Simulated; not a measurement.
**Energy and gradient calculation of AlBH$_{4}$O**

AlBH$_{4}$O, SMILES B[O][AlH2], computed with HF/3-21G, RHF.

The geometry comes from this level: GFN2-xTB.

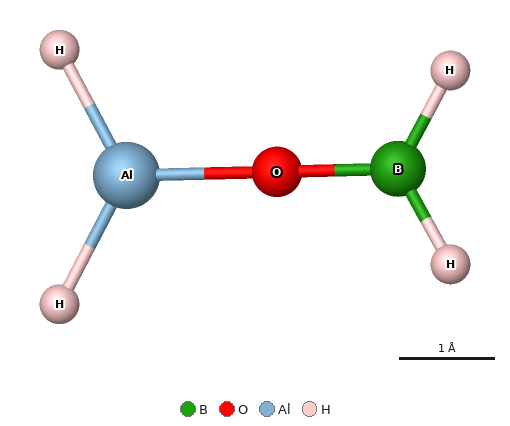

The structure (ball-and-stick view, seen at a tilt). Sticks mark near contacts. Bond lengths as drawn: Al–H 1.53 Å, Al–O 1.66 Å, B–H 1.18 Å and B–O 1.34 Å.

Input file
```yaml
crystal:
  periodic: [false, false, false]
  atoms:
    - {symbol: B, position_ang: [-1.239790, 0.460500, -0.755050]}
    - {symbol: O, position_ang: [-0.151010, 0.055000, -0.092790]}
    - {symbol: Al, position_ang: [1.203290, -0.447170, 0.732080]}
    - {symbol: H, position_ang: [-1.722060, -0.243360, -1.565440]}
    - {symbol: H, position_ang: [-1.702020, 1.516540, -0.519180]}
    - {symbol: H, position_ang: [1.819640, 0.486770, 1.781480]}
    - {symbol: H, position_ang: [1.791950, -1.828280, 0.418900]}
basis:
  gaussian:
    orbitals: 3-21G.json
hamiltonian:
  xc: hf
accuracy: high
output: {forces: true, orbitals: {seedname: orbitals}}
```

Hardware: 1 thread of Arm Neoverse V2, 128 GiB of memory available, shared host.

Command:
```bash
dft run job.yaml --threads 1 --pin off --max-ram 2610MiB --events-out events.jsonl --progress --plain --runs-dir runs
```

Output
```
Functional definition: HF
  name "HF"
  exchange = exact_x
  correlation = 0
859 factors; integrals over basis functions are off by at most 3.1e-9 eV
mean field evaluation 1: about -9303.7508 eV, gradient 3.2e1 eV
mean field evaluation 2: about -9303.7493 eV, gradient 3.2e1 eV
mean field evaluation 4: about -9305.7804 eV, gradient 2.0e0 eV
mean field evaluation 8: about -9305.7968 eV, gradient 1.6e-4 eV
mean field -9305.79677670 eV, -341.9817238483 hartree, gradient 1.1e-8 eV, S^2 0.000000; 0 other end points of the search recorded, 0 dependent functions left out
the calculation of the forces begins
reference -9305.79677670 eV, -341.9817238483 hartree; 15, 15 occupied and 24, 24 virtual orbitals, 859 factors
Total energy: -9305.79677670 eV, -341.9817238483 hartree
Atom 0 at    -1.239790     0.460500    -0.755050 Å, force    -0.524401     0.195944    -0.319743 eV/Å
Atom 1 at    -0.151010     0.055000    -0.092790 Å, force     0.212185    -0.082362     0.125653 eV/Å
Atom 2 at     1.203290    -0.447170     0.732080 Å, force     0.143430    -0.048863     0.094169 eV/Å
Atom 3 at    -1.722060    -0.243360    -1.565440 Å, force    -0.292294    -0.231816    -0.377320 eV/Å
Atom 4 at    -1.702020     1.516540    -0.519180 Å, force    -0.288720     0.449569     0.025560 eV/Å
Atom 5 at     1.819640     0.486770     1.781480 Å, force     0.382795     0.581544     0.650154 eV/Å
Atom 6 at     1.791950    -1.828280     0.418900 Å, force     0.367004    -0.864015    -0.198472 eV/Å
Dipole moment:     0.190593    -0.070569     0.115117 e Å
```

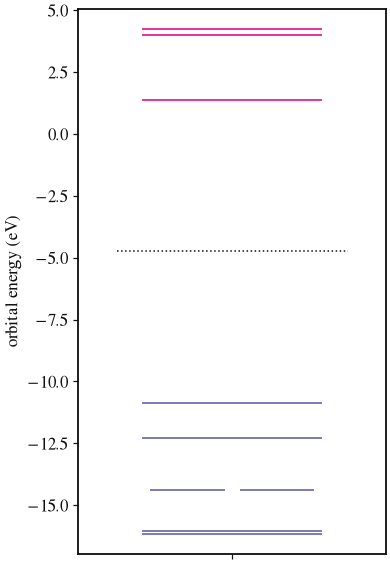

Orbital energies near the frontier; the dotted line parts filled from empty levels, and levels within 0.02 eV of each other stand side by side. Highest filled −10.86 eV, lowest empty 1.38 eV, 12.24 eV apart.

Summary

- outcome: converged
- total energy: −341.981724 hartree
- basis functions: 39
- largest force: 0.959 eV/Å
- SCF solution under orbital rotations: stable
- HOMO: −10.86 eV
- LUMO: 1.38 eV
- dipole moment: 1.12 D
- peak memory: 0.24 GiB

Time and hardware: the run behind this (7 atoms in its input) took 0.5 s on one thread of Arm Neoverse V2. The machine was shared, and the program was a development build.
